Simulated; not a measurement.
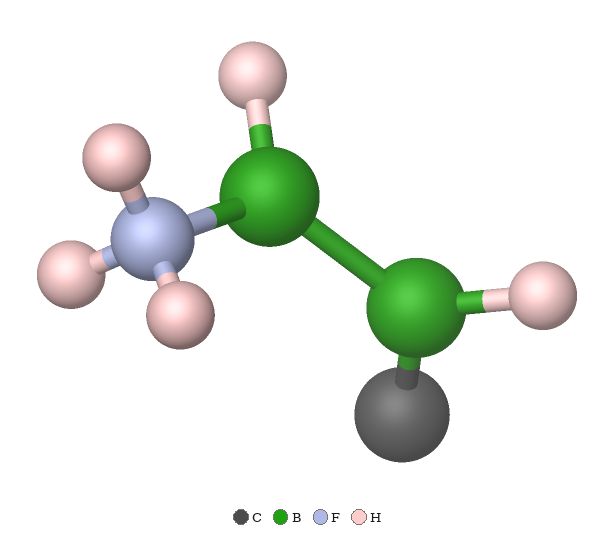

The structure as it stands in the input.

Input file:

```yaml
crystal:
  periodic: [false, false, false]
  atoms:
    - {symbol: C, position_ang: [-1.061635, -2.289534, -0.034339]}
    - {symbol: B, position_ang: [0.468570, -0.147848, -0.311753]}
    - {symbol: B, position_ang: [-0.079568, -1.539281, 0.459854]}
    - {symbol: F, position_ang: [-0.138016, 1.272729, -0.115025]}
    - {symbol: H, position_ang: [-0.684261, 1.366494, -0.836776]}
    - {symbol: H, position_ang: [-0.659629, 1.392929, 0.620891]}
    - {symbol: H, position_ang: [0.466190, 1.949803, -0.182887]}
    - {symbol: H, position_ang: [1.392187, -0.251372, -1.078652]}
    - {symbol: H, position_ang: [0.395403, -1.933468, 1.499968]}
basis:
  gaussian: {orbitals: def2-SVP}
hamiltonian: {xc: pbe, dispersion: d4}
relax: {f_tol: 0.03, max_steps: 250}
```

Command:

```sh
dft run in.yaml --threads 2 --pin off --events-out ev --progress --plain --max-ram 4352MiB
```

Output (its end):

```
mean field -5176.25790376 eV, -190.2239693695 hartree, gradient 1.3e-5 eV, S^2 0.000000; 1 other end points of the search recorded, 0 dependent functions left out
the calculation of the forces begins
reference -5176.25793555 eV, -190.2239705378 hartree; 15, 15 occupied and 66, 66 virtual orbitals, 904 factors
Total energy: -5176.38241174 eV, -190.2285449536 hartree
Atom 0 at     0.391439    -0.872271     0.523991 Å, force     0.007926    -0.007719     0.012688 eV/Å
Atom 1 at     0.255691    -0.516681    -0.878326 Å, force    -0.009200    -0.002704     0.000355 eV/Å
Atom 2 at    -0.929668    -0.288125     0.364956 Å, force     0.000362    -0.006472    -0.007072 eV/Å
Atom 3 at     0.783370     2.089806     0.339825 Å, force     0.001300     0.001375     0.000986 eV/Å
Atom 4 at    -0.976128     0.034849    -0.945900 Å, force     0.002283     0.002368     0.000162 eV/Å
Atom 5 at    -2.000356     0.030428     0.815880 Å, force    -0.002446     0.001207    -0.000203 eV/Å
Atom 6 at     0.828311     1.169166     0.555094 Å, force     0.003654     0.007031     0.003245 eV/Å
Atom 7 at     0.686873    -0.484974    -2.002620 Å, force    -0.000099    -0.000433    -0.004260 eV/Å
Atom 8 at     1.059708    -1.341746     1.248379 Å, force    -0.003779     0.005346    -0.005901 eV/Å
Dipole moment:    -0.115768    -0.358251    -0.042637 e Å
```

Timing: the run behind this (9 atoms in its input) took 57 s (wall time) on 2 threads of Arm Neoverse V1. The host was shared with other jobs. The program was a development build.
